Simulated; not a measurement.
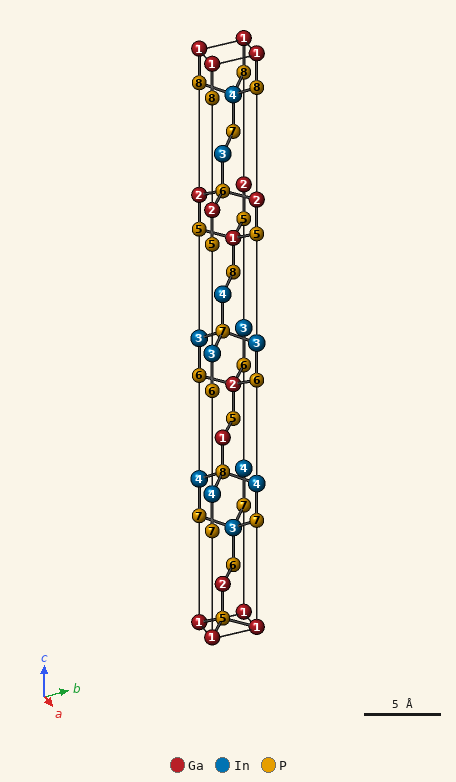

**Figure 1.** The structure (ball-and-stick view of the cell 3 times as large as that of the calculation, set on its symmetry axes, seen slightly off an axis; atoms are numbered from 1 in the order of the input). An atom can appear more than once, as a periodic image.

**Single-point calculation, with input and output: InGaP2**

- system: InGaP2 (8 atoms in the cell)
- method: DFT, r2SCAN, plane waves, PAW

The structure was built on a prototype by a generator; it need not be a known phase. The geometry comes from this level: r2SCAN.

The input
```yaml
crystal:
  lattice:
    - [2.0071776049, 1.1588445305, 13.1734892199]
    - [-2.0071776049, 1.1588445305, 13.1734892199]
    - [0.0, -2.3176890611, 13.1734892199]
  atoms:
    - { symbol: Ga, position: [0.9976420417, -0.0023579583, -0.0023579583] }
    - { symbol: Ga, position: [0.2526551933, 0.2526551933, 0.2526551933] }
    - { symbol: In, position: [0.5027862891, 0.5027862891, 0.5027862891] }
    - { symbol: In, position: [0.7477740991, 0.7477740991, 0.7477740991] }
    - { symbol: P, position: [0.312502059, 0.312502059, 0.312502059] }
    - { symbol: P, position: [0.5674369058, 0.5674369058, 0.5674369058] }
    - { symbol: P, position: [0.8120095602, 0.8120095602, 0.8120095602] }
    - { symbol: P, position: [0.0571938518, 0.0571938518, 0.0571938518] }
kpoints:
  mp_grid: { grid: [6, 6, 6] }
hamiltonian:
  xc: r2scan
scf:
  occupations: { method: fixed }
dielectric: {}
```

Hardware: 4 threads of Arm Neoverse V1, 24 GiB of memory available, shared host.

Launched with:
```bash
dft run input.yaml --threads 4 --pin off --max-ram 6451MiB --backend cpu --events-out ev --progress --plain --runs-dir out
```

The program's output
```
Engine: dft, aarch64-unknown-linux-gnu
Pseudopotentials: kind: paw
Pseudopotential: Ga, paw, valence charge 13, recommended cutoff 500 eV (meta_gga), Ga.paw
Pseudopotential: In, paw, valence charge 13, recommended cutoff 500 eV (meta_gga), In.paw
Pseudopotential: P, paw, valence charge 5, recommended cutoff 500 eV (meta_gga), P.paw
Functional definition: r2SCAN
  parameter k0 = 0.174
  parameter k1 = 0.065
  parameter a1 = 4.9479
  exchange = r2scan_x(k0 = k0, k1 = k1, a1 = a1)
  correlation = r2scan_c
Error: memory limit exceeded: the `dfpt response` phase of `zone-centre response` needs 6.37 GiB against the run's memory maximum of 6.30 GiB; largest carriers: ion tables 2.54 GiB, response scratch 1.69 GiB, field vectors 0.51 GiB, unmodelled-tail allowance 0.36 GiB, scf state 0.22 GiB; this run sums exchange and correlation at basis.xc_grid: 4, the cube of that many points for each of the dense grid. On files that bring a core charge, response scratch and ion tables hold fields on all of them; on others response scratch grows little with them; f_xc linearisation point stands on all of them where there is room: a lower basis.xc_grid, in every deck of a series, takes less, down to 1, the dense grid itself (not on a resume, whose deck is fixed; beside a core charge retained responses take more at 1), and moves the response's figures (dielectric, § Limitations, phonons.method, § Limitations, and basis.xc_grid in the input reference give some figures); where the plan of --dry-run lists this phase it prices a typed number (where the key is left out runs that use forces, runs that use the stress, dielectric runs by a finite field, finite-displacement phonons, runs of phonons.displacement_patterns under a GGA or a meta-GGA, phonons by method: dfpt, dielectric runs by the response, runs on support functions, runs on PAW files under a meta-GGA or a hybrid on one, runs at kind: all_electron or under a hybrid on a GGA, runs under a text's formulas of a gradient, and runs on PAW files that evaluate rPW86 or Becke's exchange or LYP's correlation can take a finer level, which can go by the root key accuracy; a number is taken as typed); wavefunction blocks cannot be spilled: a `dielectric` calculation is not among those that spill (`scf`, `evaluate`, and `md` and `relax` at a fixed cell)
with nothing else changed it takes a maximum of at least 6.38 GiB, with nothing to spare, and 7.02 GiB leaves up to a tenth: --max-ram 7.02GiB where that set the maximum, else more of the term that did, and with no share typed, where 7.02 GiB is over 0.88 of the host's memory or its container's limit, a share of 0.88 or more that holds the maximum too (--max-ram-frac F), where one does; The budget is ten elevenths of this run's memory maximum, which was set by `override`, `--max-ram`. Only more of that lifts it, as far as the next of its terms, where there is one: `probe`, the memory found free on the host or within its container's limit (plus what this process already holds); `hard-limit-fraction`, `--max-ram-frac`'s share of the host's memory or its container's limit, at most the whole. Or run on fewer --threads (every phase holds memory for each worker), or reduce the deck (k-points, bands, cutoff, basis.xc_grid; a resume cannot: its deck is fixed); --dry-run prints the memory plan (there is none under scf.eigensolver.kind: dense, nor of a phonons: deck that is refused for the q-mesh of its integrals; under relax.cell it leaves out what runs after the relaxation; the manual's page Python interface lists what else it leaves out, under The engine at run.memory_plan())
```

Outcome

| quantity | value |
| --- | --- |
| outcome | refused by the program |
| space group (tolerance 0.01 Å) | R3m (160) |

Diagnosis

The program refused the input: “memory limit exceeded: the `dfpt response` phase of `zone-centre response` needs 6.37 GiB against the run's memory maximum of 6.30 GiB; largest carriers: ion tables 2.54 GiB, response scratch 1.69 GiB, field vectors 0.51 GiB, unmodelled-tail allowance 0.36 GiB, scf state 0.22 GiB; this run sums exchange and correlation at basis.xc_grid: 4, the cube of that many points for each of the dense grid …”

The run behind this (8 atoms in its input) lasted 3 s of wall time on 4 threads of Arm Neoverse V1. The machine was shared with other jobs. The program was a development build.
